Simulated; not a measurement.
## k-point convergence of GW for SiC (honeycomb monolayer)

Aim: the G0W0 gap of SiC (honeycomb monolayer) on a series of meshes, at fixed bands and cutoff.

Main program and level: unnamed code; G0W0 on PBE, plane waves, PAW.

### Step 1. The structure

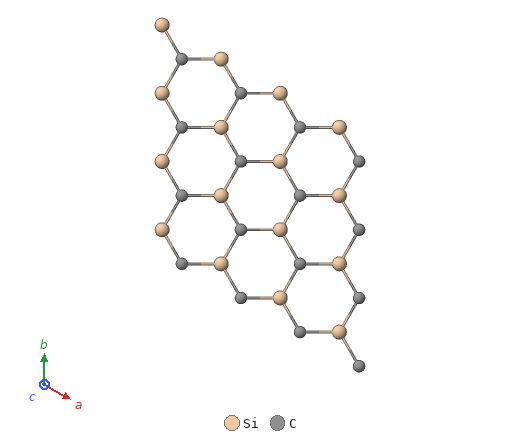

The cell as given, from above (silicon light orange, carbon grey). 4×4×1 cells are drawn.

The cell holds 2 atoms: 1 Si and 1 C. Its edges and angles: a = 3.097 Å, b = 3.097 Å, c = 23.200 Å, α = 90.0°, β = 90.0°, γ = 120.0°. Vacuum lies along c.

The structure was relaxed with PBE. The runs that relaxed it are not among those shown. The default PAW set here is soft_2. Its files were made with PBE. The Coulomb interaction is cut off across the vacuum.

### Step 2. The 3×3×1 mesh

G0W0 replaces the xc potential by the self-energy, built once from these orbitals. Only a window of levels is corrected, while the sums run over the empty bands that the input names.

File input.yaml:

```yaml
crystal:
  lattice:
    - [3.0965798456, 0.0, 0.0]
    - [-1.5482899228, 2.6817168112, 0.0]
    - [0.0, 0.0, 23.2]
  atoms:
    - { symbol: Si, position: [0.3333333333, 0.6666666667, 0.4999996192] }
    - { symbol: C, position: [0.6666666667, 0.3333333333, 0.5000003808] }
  periodic: [true, true, false]
kpoints:
  mp_grid: { grid: [3, 3, 1] }
hamiltonian:
  xc: pbe
scf:
  occupations: { method: fixed }
gw:
  n_empty_bands: 234
  ecut_chi: 66.0
  qp_bands: [v2, c2]
  qp_kpoints: band_edges
  screening: { model: contour_deformation }
```

Launch:

```bash
$ dft run input.yaml --threads 3 --pin off --max-ram 64512MiB --backend cuda --events-out ev --progress --plain --runs-dir out --devices 1 --max-vram 24GiB  # rebuilt from the run's record
```

Numbers of over 12 decimals in the logs are rounded to 6 here.

Log:

```text
Warning: the atoms were moved onto the symmetric positions of the space group found under crystal.symmetry.tolerance 1.0e-5 (fractional; no operation is sought that the atoms, as they stand in a round, miss by more than twice it, and no atom is moved by as much as it), and the run uses the moved positions. Before a round's move an operation carried an atom to 1.77e-5 Å from where it should land, the largest such dist [...]
GPUs: using 1 of 1 available (devices: 1).
Engine: dft, x86_64-unknown-linux-gnu
Pseudopotentials: kind: paw
Pseudopotential: Si, paw, valence charge 4, recommended cutoff 420 eV (normal), Si.paw
Pseudopotential: C, paw, valence charge 4, recommended cutoff 420 eV (normal), C.paw
Functional definition: PBE
  parameter kappa = 0.804
  parameter beta = 0.066725
  exchange = pbe_x(kappa = kappa, mu = beta*pi^2/3)
  correlation = pbe_c(beta = beta)
device memory: the entry about to start is reckoned to put 1.1 GiB on a device that reports 51.2 GiB free (of which the cap on the GPU budget leaves the run 24.0 GiB)
GPU FFT provider: cuFFT
GPU libraries: cuBLAS 13.8.2, cuFFT 12.4.0, cuSOLVER 12.3.4
Crystal: 2 atoms, lattice volume = 192.656 Å³
Basis set: ecut = 420 eV, 3737 PW (Γ)
Bands: 8, of which v1, the nominal top of the filled ones, is band 4 counted from 1 (3 counted from 0)
Symmetry: 12 space group operations
Space group: P-6m2 (ITA 187), of the structure as read, at distance tolerance 5.8e-5 Å
k-points: 3 of 9 (time reversal used)
Non-local potential: Si, projectors of the file, l = 0: 2, l = 1: 2, l = 2: 2
Non-local potential: C, projectors of the file, l = 0: 2, l = 1: 2, l = 2: 1
PAW form: soft (Blöchl's): semilocal exchange-correlation on the pseudo side does not see the compensation charge
PAW one-centre angular grid: Si, 110 points (default); XC on 64 Gauss nodes
PAW one-centre angular grid: C, 110 points (default); XC on 64 Gauss nodes
Initial density: superposition of atomic densities (neutral atoms: chi_scale 0, normalization atom), corrected by the library's trained network
Initial wavefunctions: pseudopotential atomic-orbital guess
GPU buffer pool allocated for 92160 grid points (all kernels)
GPU transforms: local potential and band sums: pruned to the plane-wave sphere, on 24×24×160
Functional: x = pbe(κ = 0.804, μ = 0.219515), c = pbe(β = 0.066725)
SCF iter   1: F=—  HF=-885.963418 eV  |F-HF|=—  |Δ(HF+E_count)|=         —  Δρ=2.40e-3  dr2=1.40e-2  ethr=1.77e-3  ⟨swp⟩=6.7  Hψ=210  notcnv=0  defer=5
preconditioner: auto → none  [insulator: Δε(μ)=2.550 eV  Ē_g=11.179 eV  n_scr=10 (ndim 8)  ℏωp=7.6 eV  f_vac=0.786  ε∞_Penn≈1.5]
SCF iter   2: F=—  HF=-885.961453 eV  |F-HF|=—  |Δ(HF+E_count)|=   1.97e-3  Δρ=1.22e-3  dr2=1.96e-3  ethr=1.74e-4  ⟨swp⟩=3.0  Hψ=66  notcnv=0  defer=6
SCF iter   3: F=—  HF=-885.961283 eV  |F-HF|=—  |Δ(HF+E_count)|=   1.70e-4  Δρ=5.00e-4  dr2=2.15e-4  ethr=2.45e-5  ⟨swp⟩=3.3  Hψ=55  notcnv=0  defer=6
SCF iter   4: F=—  HF=-885.961505 eV  |F-HF|=—  |Δ(HF+E_count)|=   2.22e-4  Δρ=8.80e-5  dr2=5.84e-6  ethr=2.69e-6  ⟨swp⟩=3.3  Hψ=44  notcnv=0  defer=6
SCF iter   5: F=—  HF=-885.961525 eV  |F-HF|=—  |Δ(HF+E_count)|=   2.01e-5  Δρ=1.23e-5  dr2=1.84e-7  ethr=7.30e-8  ⟨swp⟩=3.0  Hψ=43  notcnv=0  defer=6
SCF iter   6: F=-885.961526 eV  HF=-885.961526 eV  |F-HF|=1.81e-9  |Δ(HF+E_count)|=   5.55e-7  Δρ=1.84e-6  dr2=5.01e-9  ethr=1.25e-9  ⟨swp⟩=10.0  Hψ=184  notcnv=0
SCF 1 converged in 6 iterations: F = -885.961526 eV  dr2 = 5.01e-9
[...]
device memory: the entry about to start is reckoned to put 1.7 GiB on a device that reports 51.2 GiB free (of which the cap on the GPU budget leaves the run 24.0 GiB)
NSCF: frozen V_eff on 3 k-points
[...]
device memory: the entry about to start is reckoned to put 4.7 GiB on a device that reports 51.2 GiB free (of which the cap on the GPU budget leaves the run 24.0 GiB)
NSCF: frozen V_eff on 3 k-points
G₀W₀ screening: q 1/3
[... further progress lines ...]
device memory: the entry about to start is reckoned to put 0.4 GiB on a device that reports 51.1 GiB free (of which the cap on the GPU budget leaves the run 24.0 GiB)
NSCF: frozen V_eff on 1 k-points
SCF converged after 6 iterations
Free energy (F): -885.961526 eV
Harris-Foulkes:  -885.961526 eV  (|F-HF|=1.81e-9)
Internal energy: -885.961526 eV  (E = F + TS)
E sigma→0 (E₀):  -885.961526 eV
Fermi energy:    -4.950601 eV
--- Per-component energies (eV) ---
  E_band       = -84.361387
  E_kinetic    = 132.263411
  E_local      = -3744.570420  (includes V_loc(G=0)·N_el)
  E_nonlocal   = 52.306067
  E_hartree    = 1795.639585
  E_xc         = -103.365198
  E_vxc        = -106.357855  (∫ρ·V_xc dr)
  E_paw        = -612.153867  (= ΣΔE_a)
  E_vpaw       = -9.280752  (= ΣTr[D̂ρ^β])
  E_aug_tail   = 0.000015  (compensation charges beyond the density's cutoff)
  E_ewald      = 1593.918881
  E_smearing   = -0.000000  (= −TS)
  E_closure    = -0.000000  (closes the sum)
  Σ components = -885.961526   (vs F -885.961526, Δ=0.00e0)
--- Band table (eV) ---
  k-point 0: bands = ["-18.6499", "-8.7545", "-6.2667", "-6.2667", "-1.9510 (-1.9510°)", "-0.3145 (-0.3262°)", "0.2582", "0.8140"]
  k-point 1: bands = ["-16.9171", "-10.9624", "-7.4960", "-6.9374", "-0.8500", "-0.5908", "1.0600", "2.1335"]
  k-point 2: bands = ["-15.0822", "-12.2513", "-10.6213", "-4.9506", "-2.4696", "1.8811", "2.2445", "3.8233"]
  ° read free of the cell's end (the report's vacuum.weakly_bound_levels)
--- G₀W₀: contour deformation, 6 samples at zero and on the imaginary axis and 1 off it, 9 q-points, 234 empty bands' worth ---
  eigenvalues of the whole cell's RPA ε∞ on this k-mesh (on a slab, of 1 + 4πα/V) = 1.1086, 2.7253, 2.7253; static W/v taken at q = 0 is 0.571615
  gw.qp_kpoints: band_edges: 3 of 3 stored k-points solved, in 1 pass; an edge of the gap read off the rows below is read off those points alone
    ik  band        ε_KS         Σx   Σc(E_QP)       V_xc       Z   E_QP_lin       E_QP  E_QP is
     0     3     -6.2667   -19.7170     3.1393   -16.1460  0.7050    -6.7059    -6.6982  root
     0     4     -6.2667   -19.7170     3.1393   -16.1460  0.7050    -6.7059    -6.6982  root
     0     5     -1.9510    -3.4890    -2.9364    -6.7586  0.7790    -1.6140    -1.6178  root
     0     6     -0.3145    -0.7323    -1.3358    -2.1402  0.8665    -0.2423    -0.2424  root
     1     3     -7.4960   -19.6447     3.4056   -15.7080  0.6950    -8.0397    -8.0271  root
     1     4     -6.9374   -14.7519     2.3399   -11.7898  0.6938    -7.5776    -7.5596  root
     1     5     -0.8500    -6.4062    -4.3195   -11.4834  0.7269    -0.0661    -0.0924  root
     1     6     -0.5908    -6.4896    -4.0337   -11.2234  0.7152     0.1324     0.1092  root
     2     3    -10.6213   -18.4840     4.0192   -13.8565  0.6431   -11.2566   -11.2296  root
     2     4     -4.9506   -15.6779     1.9062   -13.3269  0.7105    -5.4030    -5.3953  root
     2     5     -2.4696    -6.2627    -3.8805   -10.7046  0.7266    -1.8953    -1.9082  root
     2     6      1.8811    -3.1169    -3.8908    -7.4157  0.7433     2.2964     2.2890  root
```

Elapsed: 4.7 s, on 1 × NVIDIA H100 80GB HBM3 (shared by 3 runs) with 3 threads of AMD EPYC 7R13 (Zen 3), shared host; peak memory 1.1 GiB.

Reading the cycles: dr2 is the Hartree energy of the density residual (eV), the measure of convergence; HF is the Harris–Foulkes estimate of the energy, which meets the free energy F at convergence.

Numbers from this step:

```
bands summed                                 : 238
plane waves in the screening matrix          : 223
q-points in the mesh                         : 9
G0W0 gap on the mesh                         : 3.487 eV
k of the valence top                         : 0.3333, 0.3333, 0
k of the conduction bottom                   : 0.3333, 0.3333, 0
starting gap on the mesh                     : 2.481 eV
Z at the valence top                         : 0.7105
Z at the conduction bottom                   : 0.7266
least direct G0W0 gap on the computed points : 3.487 eV
```

The gap on the mesh goes from 2.48 eV to 3.49 eV, a correction of +1.01 eV. Between the two edge states, bare exchange in place of the xc potential would open the gap by 6.79 eV, and correlation takes back 5.79 eV.

### Step 3. The 6×6×1 mesh

Only the mesh changes. It samples the long-range screening, which converges on its own terms.

input.yaml: that of step 2 with these lines changed.

```diff
@@ -10,3 +10,3 @@
 kpoints:
-  mp_grid: { grid: [3, 3, 1] }
+  mp_grid: { grid: [6, 6, 1] }
 hamiltonian:
```

Log:

```text
[...]
GPUs: using 1 of 1 available (devices: 1).
[...]
GPU FFT provider: cuFFT
GPU libraries: cuBLAS 13.8.2, cuFFT 12.4.0, cuSOLVER 12.3.4
Crystal: 2 atoms, lattice volume = 192.656 Å³
Basis set: ecut = 420 eV, 3737 PW (Γ)
Bands: 8, of which v1, the nominal top of the filled ones, is band 4 counted from 1 (3 counted from 0)
[... 1 set-up line as in the run before ...]
[...]
k-points: 7 of 36 (time reversal used)
[...]
GPU buffer pool allocated for 92160 grid points (all kernels)
[...]
SCF iter   1: F=—  HF=-886.148919 eV  |F-HF|=—  |Δ(HF+E_count)|=         —  Δρ=1.07e-3  dr2=2.35e-3  ethr=1.77e-3  ⟨swp⟩=6.7  Hψ=486  notcnv=0  defer=13
[...]
SCF iter   6: F=-886.150422 eV  HF=-886.150422 eV  |F-HF|=1.10e-8  |Δ(HF+E_count)|=   5.00e-7  Δρ=2.06e-6  dr2=7.71e-9  ethr=1.25e-9  ⟨swp⟩=11.7  Hψ=483  notcnv=0
SCF 1 converged in 6 iterations: F = -886.150422 eV  dr2 = 7.71e-9
[...]
0     3     -6.3615   -19.3315     2.5961   -16.1323  0.7377    -6.9749    -6.9645  root
     0     4     -6.3615   -19.3315     2.5961   -16.1323  0.7377    -6.9749    -6.9645  root
     0     5     -1.9668    -3.5449    -2.7491    -6.8545  0.8012    -1.3980    -1.4062  root
     0     6     -0.3147    -0.7497    -1.2366    -2.1765  0.8858    -0.1239    -0.1246  root
     1     3     -8.0656   -19.4526     3.0805   -15.6781  0.7108    -8.7812    -8.7596  root
     1     4     -6.8335   -19.2913     2.7087   -15.9326  0.7331    -7.4964    -7.4835  root
     1     5     -1.3373    -3.3922    -2.7988    -6.7627  0.7969    -0.7564    -0.7656  root
     1     6      0.1810    -1.2010    -1.5027    -2.9903  0.8646     0.4695     0.4676  root
[...]
6     3    -10.6816   -18.5811     3.9175   -13.8831  0.6788   -11.5232   -11.4621  root
     6     4     -5.0291   -15.3933     1.4254   -13.3584  0.7366    -5.6487    -5.6386  root
     6     5     -2.4719    -6.5861    -3.4123   -10.7395  0.7523    -1.7144    -1.7307  root
     6     6      1.8833    -3.1336    -3.7195    -7.4324  0.7282     2.4322     2.4626  root
[key lines of the parts left out:]
SCF converged after 6 iterations
Free energy (F): -886.150422 eV
Fermi energy:    -5.029061 eV
```

Elapsed: 6.2 s, on 1 × NVIDIA H100 80GB HBM3 (shared by 3 runs) with 3 threads; peak memory 1.2 GiB; 7.6 s of CPU time.

Numbers from this step:

```yaml
bands_summed: 238
plane_waves_in_the_screening_matrix: 223
q_points_in_the_mesh: 36
g0w0_gap_on_the_mesh: 3.888 eV
k_of_the_valence_top: 0.3333, 0.3333, 0
k_of_the_conduction_bottom: 0, -0.5, 0
starting_gap_on_the_mesh: 2.543 eV
z_at_the_valence_top: 0.7366
z_at_the_conduction_bottom: 0.7604
least_direct_g0w0_gap_on_the_computed_points: 3.908 eV
```

Against the run with 3×3×1 mesh, 234 empty bands, screening to 66 eV, the gap moves by +0.40 eV, while the start moved by +0.06 eV. A band edge is found at another k point on this mesh.

### Step 4. The 9×9×1 mesh

input.yaml: that of step 3 with these lines changed.

```diff
@@ -10,3 +10,3 @@
 kpoints:
-  mp_grid: { grid: [6, 6, 1] }
+  mp_grid: { grid: [9, 9, 1] }
 hamiltonian:
```

Log:

```text
[...]
GPUs: using 1 of 1 available (devices: 1).
[...]
GPU FFT provider: cuFFT
GPU libraries: cuBLAS 13.8.2, cuFFT 12.4.0, cuSOLVER 12.3.4
Crystal: 2 atoms, lattice volume = 192.656 Å³
Basis set: ecut = 420 eV, 3737 PW (Γ)
Bands: 8, of which v1, the nominal top of the filled ones, is band 4 counted from 1 (3 counted from 0)
[... 1 set-up line as in the run before ...]
[...]
1     6     -0.0850    -0.8799    -1.3099    -2.4174  0.8808     0.1436     0.1427  root
[...]
11     3    -10.6828   -18.5859     3.9089   -13.8838  0.6602   -11.5094   -11.4760  root
    11     4     -5.0304   -15.3490     1.3765   -13.3595  0.7401    -5.6528    -5.6434  root
    11     5     -2.4717    -6.6302    -3.3652   -10.7401  0.7554    -1.7118    -1.7272  root
    11     6      1.8837    -3.1345    -3.6478    -7.4327  0.8164     2.5324     2.5340  root
[key lines of the parts left out:]
SCF converged after 6 iterations
Free energy (F): -886.153090 eV
Fermi energy:    -5.030383 eV
```

The job ended after 9.9 s (1 × NVIDIA H100 80GB HBM3 (shared by 3 runs) with 3 threads; peak memory 1.4 GiB; 16 s of CPU time).

This step gave:

* bands summed: 238
* plane waves in the screening matrix: 223
* G0W0 gap on the mesh: 3.916 eV
* k of the valence top: 0.3333, 0.3333, 0
* k of the conduction bottom: 0.3333, 0.3333, 0
* starting gap on the mesh: 2.559 eV
* least direct G0W0 gap on the computed points: 3.916 eV

Against the run with 6×6×1 mesh, 234 empty bands, screening to 66 eV, the gap moves by +0.03 eV. A band edge is found at another k point on this mesh.

### Step 5. The 12×12×1 mesh

input.yaml: that of step 4 with these lines changed.

```diff
@@ -10,3 +10,3 @@
 kpoints:
-  mp_grid: { grid: [9, 9, 1] }
+  mp_grid: { grid: [12, 12, 1] }
 hamiltonian:
```

Log:

```text
[...]
GPUs: using 1 of 1 available (devices: 1).
[...]
GPU FFT provider: cuFFT
GPU libraries: cuBLAS 13.8.2, cuFFT 12.4.0, cuSOLVER 12.3.4
Crystal: 2 atoms, lattice volume = 192.656 Å³
Basis set: ecut = 420 eV, 3737 PW (Γ)
Bands: 8, of which v1, the nominal top of the filled ones, is band 4 counted from 1 (3 counted from 0)
[... 1 set-up line as in the run before ...]
[...]
1     6     -0.1863    -0.8107    -1.2654    -2.2898  0.8846     0.0282     0.0274  root
[...]
18     3    -10.6830   -18.5866     3.9031   -13.8838  0.6563   -11.5061   -11.4827  root
    18     4     -5.0305   -15.3374     1.3665   -13.3596  0.7407    -5.6509    -5.6417  root
    18     5     -2.4719    -6.6410    -3.3562   -10.7401  0.7560    -1.7139    -1.7290  root
    18     6      1.8836    -3.1351    -3.6655    -7.4328  0.7820     2.5178     2.5158  root
[key lines of the parts left out:]
SCF converged after 6 iterations
Free energy (F): -886.153151 eV
Fermi energy:    -5.030474 eV
```

Run time: 29 s. Hardware: 1 × NVIDIA H100 80GB HBM3 (shared by 3 runs) with 3 threads; peak memory 1.6 GiB; 52 s of CPU time.

This step gave:

- bands summed: 238
- plane waves in the screening matrix: 223
- G0W0 gap on the mesh: 3.899 eV
- k of the valence top: 0.3333, 0.3333, 0
- k of the conduction bottom: 0, -0.5, 0
- starting gap on the mesh: 2.544 eV
- least direct G0W0 gap on the computed points: 3.913 eV

Against the run with 9×9×1 mesh, 234 empty bands, screening to 66 eV, the gap moves by −0.017 eV. A band edge is found at another k point on this mesh.

### Step 6. The meshes together

Times are wall times on 1 × NVIDIA H100 80GB HBM3 (shared by 3 runs) with 3 threads of AMD EPYC 7R13 (Zen 3), shared host, good to a factor of about two.

```csv
mesh,points,irreducible,start (eV),G0W0 (eV),shift (eV),mean of 1 + 4πα/V (set by the cell height),time
3×3×1,9,3,2.481,3.487,+1.006,2.19,4.7 s
6×6×1,36,7,2.543,3.888,+1.345,1.80,6.2 s
9×9×1,81,12,2.559,3.916,+1.358,1.78,9.9 s
12×12×1,144,19,2.544,3.899,+1.355,1.78,29 s
```

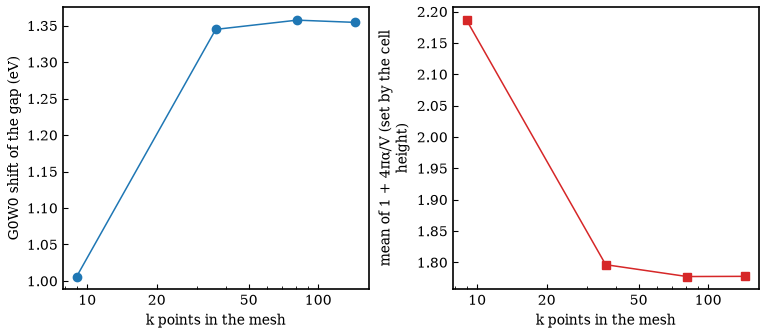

Shift and screening against the mesh.

### Step 7. Outcome

| Item | Value |
| --- | --- |
| 3×3×1 | 3.487 eV (shift +1.006) |
| 6×6×1 | 3.888 eV (shift +1.345) |
| 9×9×1 | 3.916 eV (shift +1.358) |
| 12×12×1 | 3.899 eV (shift +1.355) |
| settings | PBE start, 234 empty bands, 66 eV |

In words: The shift is +1.01 eV on 3×3×1 and +1.35 eV on 12×12×1. On 12×12×1 the edges lie at (0.333, 0.333, 0.000) and (0.000, 0.500, 0.000), on 9×9×1 at (0.333, 0.333, 0.000) and (0.333, 0.333, 0.000), so these two shifts belong to different pairs of states. The mean of 1 + 4πα/V (set by the cell height) ranges from 1.78 to 2.19 and ends at 1.78; the coarsest mesh overstates it. The starting gap changes too, by 0.08 eV, since the meshes hold different points and converge the density differently. From 9 to 144 points the time grows 6.2-fold. Bands and cutoff are modest here, so the values stand off the basis limit.

[Paths, hosts, dates, memory and timing lines, banners, echoed tables and standing remarks are left out of the program output.]

[Logs are printed without paths, hosts, clocks, repeated set-up lines and the standing remarks that a program may print on its own settings, such as how far it seeks lower states.]

[Runs of the session that timed out or met a known fault of the program may be left out.]

[Cells called generated may have been cut or substituted from an entry of the Crystallography Open Database or the Materials Project.]

[Hosts, paths, dates, database ids (printed as entryN), source tags and the programs' standing remarks are cut or masked in the printed files.]
